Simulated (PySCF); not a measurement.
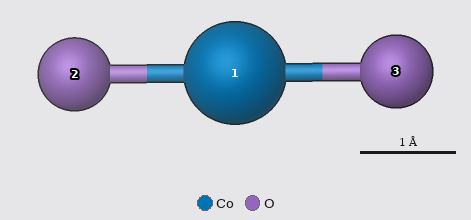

The structure (ball-and-stick view, seen on its broad side; atoms are numbered from 1 in the order of the input). Sticks mark near contacts.

## CoO2 (charge +1): frequency calculation

- system: CoO2, charge +1, multiplicity 5
- method: UKS-based PBE0, Co def2-TZVP, O def2-TZVP; non-relativistic Hamiltonian; density fitting (PySCF 2.14.0)

### The input
```python
from pyscf import gto, scf, dft
mol = gto.M(atom='''
Co     0.000000     0.000000     0.001793
O      0.000018     0.000012     1.694111
O     -0.000018    -0.000012    -1.700717''',
    basis={'Co': 'def2-TZVP', 'O': 'def2-TZVP'},
    charge=1, spin=4)
mf = dft.UKS(mol, xc='PBE0')
mf.grids.atom_grid = (75, 302)
aux = {'Co': 'def2-universal-JKFIT', 'O': 'def2-universal-JKFIT'}
mf = mf.density_fit(auxbasis=aux)
mf.conv_tol = 1e-09
mf.diis_space = 10
mf.max_cycle = 60
mf.verbose = 4
mf.kernel()
```

The script is an equivalent of the set-up of the self-consistent field. The run itself was carried out by a driver, which started from the orbitals of the step before it where there was one and computed the further properties.

Run on 4 threads of Arm Neoverse V2, 112 GiB of memory available, shared host.

Run as:
```bash
OMP_NUM_THREADS=4 python axn.py task.json out
```

### Output
```
init E= -1532.35414495276
  alpha nocc = 23  HOMO = -0.621320799342671  LUMO = -0.421458370489805
  beta  nocc = 19  HOMO = -0.617766801277368  LUMO = -0.516283553597063
  HOMO = -0.617766801277  LUMO = -0.516283553597  gap/eV = 2.76150
cycle= 1 E= -1532.35414495263  delta_E= 1.25e-10  |g|= 2.43e-05  |ddm|= 1.3e-05
  alpha nocc = 23  HOMO = -0.621322948175437  LUMO = -0.421470281537723
  beta  nocc = 19  HOMO = -0.617764847782032  LUMO = -0.516282002159613
  HOMO = -0.617764847782  LUMO = -0.51628200216  gap/eV = 2.76149
cycle= 2 E= -1532.35414494963  delta_E= 3e-09  |g|= 0.000113  |ddm|= 4.57e-05
  alpha nocc = 23  HOMO = -0.621321200546103  LUMO = -0.421460456791907
  beta  nocc = 19  HOMO = -0.617766398296191  LUMO = -0.516283203173671
  HOMO = -0.617766398296  LUMO = -0.516283203174  gap/eV = 2.76150
cycle= 3 E= -1532.35414495279  delta_E= -3.16e-09  |g|= 1.37e-06  |ddm|= 3.74e-05
  alpha nocc = 23  HOMO = -0.621321068466933  LUMO = -0.421460525081007
  beta  nocc = 19  HOMO = -0.617766435224475  LUMO = -0.516283294386909
  HOMO = -0.617766435224  LUMO = -0.516283294387  gap/eV = 2.76150
cycle= 4 E= -1532.35414495279  delta_E= -2.27e-12  |g|= 1.67e-06  |ddm|= 2.61e-06
  alpha nocc = 23  HOMO = -0.621321558607502  LUMO = -0.421460529932965
  beta  nocc = 19  HOMO = -0.617766337692027  LUMO = -0.516283071786866
  HOMO = -0.617766337692  LUMO = -0.516283071787  gap/eV = 2.76150
Extra cycle  E= -1532.3541449528  delta_E= -3.64e-12  |g|= 4.76e-06  |ddm|= 4.83e-06
converged SCF energy = -1532.3541449528  <S^2> = 6.8572336  2S+1 = 5.3318791
```

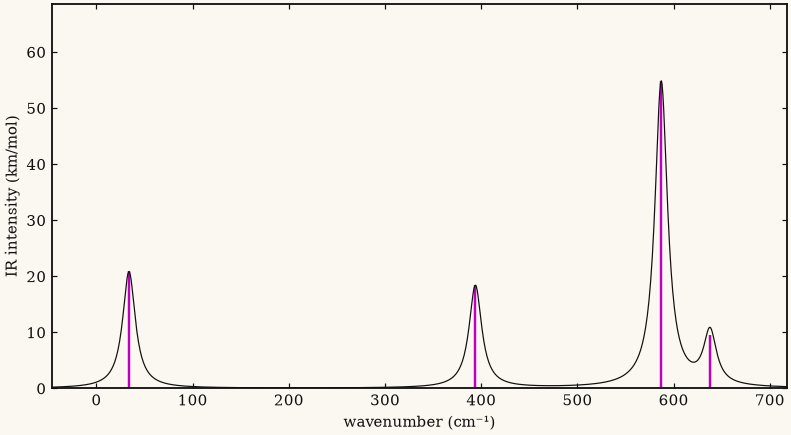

Harmonic infrared spectrum, unscaled: sticks (degenerate modes added up, dark ones marked on the axis) with a Lorentzian envelope of 16 cm⁻¹ full width, scaled to the tallest stick. 4 modes from 34 to 638 cm⁻¹, none imaginary. The strongest line is at 587 cm⁻¹ (55 km/mol). All modes, in cm⁻¹ (km/mol): 34 (21), 394 (18.4), 587 (55), 638 (9.6). The two bends of a linear molecule should be equal; they aren't, because the electronic state found breaks the axial symmetry.

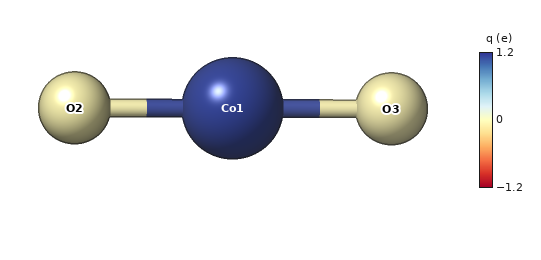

Mulliken charges, as the colour of each atom (ball-and-stick view, seen on its broad side; atoms are numbered from 1 in the order of the input). By element: Co +1.13 and O −0.07 to −0.06 e.

### Results in brief

```tsv
quantity	value
outcome	converged
total energy	−1532.354145 hartree
⟨S²⟩	6.857
zero-point energy	0.003765 hartree
wavenumbers, lowest and highest	34 and 638 cm⁻¹
wall time	94 s (CPU time 5 min)
peak memory	1 GiB
```

### Remarks

Checks after the run noted: the SCF density has lower symmetry than the nuclear frame; spin contamination. ⟨S²⟩ is 6.86 against 6.00 for a pure state: the solution is spin-contaminated.
